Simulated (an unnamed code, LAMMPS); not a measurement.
## Rapidly quenched Fe84P16 (at. %) (62 atoms): a reference run and its variants

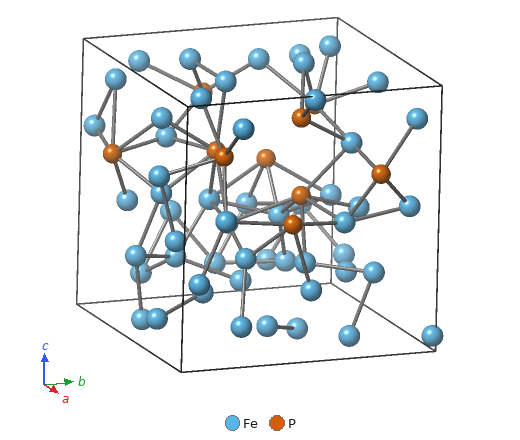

The cell (iron blue, phosphorus orange). Bonds to atoms that aren't drawn are left out. Some periodic images of atoms are drawn too.

Density of this cell: 6.49 g/cm³. The cell holds 62 atoms: 52 Fe and 10 P. Its edges and angles: a = 9.367 Å, b = 9.367 Å, c = 9.367 Å, α = 90.0°, β = 90.0°, γ = 90.0°. 62 atoms (52 Fe, 10 P) placed at random at 6.11 g/cm³, melted at 2200 K for 10 ps at fixed volume with the EAM Fe-P potential (Ackland et al., J. Phys.: Condens. Matter 16, S2629 (2004)). Quenched from 1800 K to 300 K at 50 K/ps and zero pressure, held 5 ps.

Geometry: as built.

Reference run: Kohn-Sham DFT, PBE, PAW (set soft_2), plane waves (unnamed code), cutoff 420 eV, k-mesh 2×2×2, methfessel-paxton smearing of 0.15 eV, spin polarised, started with 52 parallel moments, ending at 116.2 μB in the cell.

```
r.m.s. force component                           : 0.5763 eV/Å
pressure                                         : -4.479 GPa
spacing of highest filled and lowest empty level : 0.0024 eV
SCF cycles                                       : 49
time                                             : 5 min on 8 threads of Intel Xeon Platinum 8488C (Sapphire Rapids), shared host
```

**Question.** The same geometry is run again with each of these changes. How far do the results move, and how long does each run take?
- functional PBEsol
- cutoff 300 eV
- cutoff 600 eV
- functional revPBE

Each row is set against the plane-wave reference (Kohn-Sham DFT, PBE, PAW (set soft_2), plane waves; r.m.s. force component 0.576 eV/Å). Energies are set beside the reference only for runs with its functional, potentials and electron count. The program adds a Pulay correction for the finite basis to its stress, so pressure follows the cutoff otherwise than in a code without one. Times are for 8 threads of Intel Xeon Platinum 8488C (Sapphire Rapids), shared host. The reference's time includes ELF and grids, which some other runs skip.

```tsv
run	Δ force, r.m.s. (meV/Å)	share of r.m.s. force (%)	Δ energy (meV/atom)	Δ pressure (GPa)	cycles	time	host memory (GiB)	moment (μB)
reference	-	-	-	-	49	5 min	11	116.2
functional PBEsol	80.4	13.9	-	-7.54	46	4.3 min	11	115.1
cutoff 300 eV	86.7	15.0	331	2.48	42	2.7 min	11	117.6
cutoff 600 eV	0.675	0.117	-2.87	-0.0091	48	8 min	12	116.2
functional revPBE	49.9	8.66	-	3.76	45	4.3 min	11	118.4
```

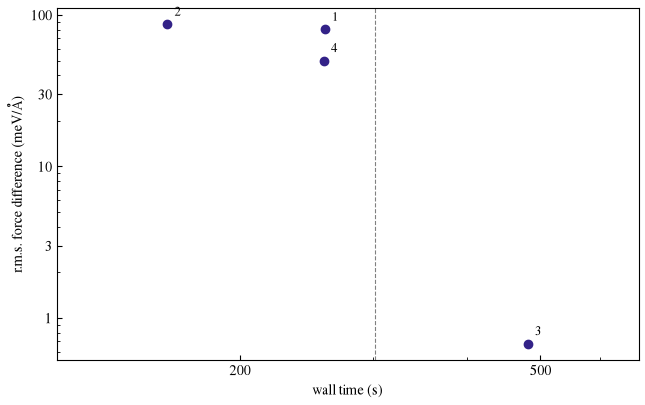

Force difference from the reference against wall time; the dashed line marks the reference's time. Points: 1 functional PBEsol; 2 cutoff 300 eV; 3 cutoff 600 eV; 4 functional revPBE.

Among the changes of functional, dispersion, potentials or spin set against this reference, functional PBEsol moves the forces most, by 80 meV/Å r.m.s. (14 %). Among numerical settings the force difference runs from 0.68 meV/Å (cutoff 600 eV) to 87 meV/Å (cutoff 300 eV). In the spin-polarised runs the search for a state of lower energy was switched off. The run was spin polarised, started with 52 parallel moments, ending at 116.2 μB in the cell; that starting order needn't be the real material's, and it bears on forces, charges and levels.

[Logs are printed without paths, hosts, clocks, repeated set-up lines and the standing remarks that a program may print on its own settings, such as how far it seeks lower states.]

[Hosts, paths, dates, database ids (printed as entryN), source tags and the programs' standing remarks are cut or masked in the printed files.]
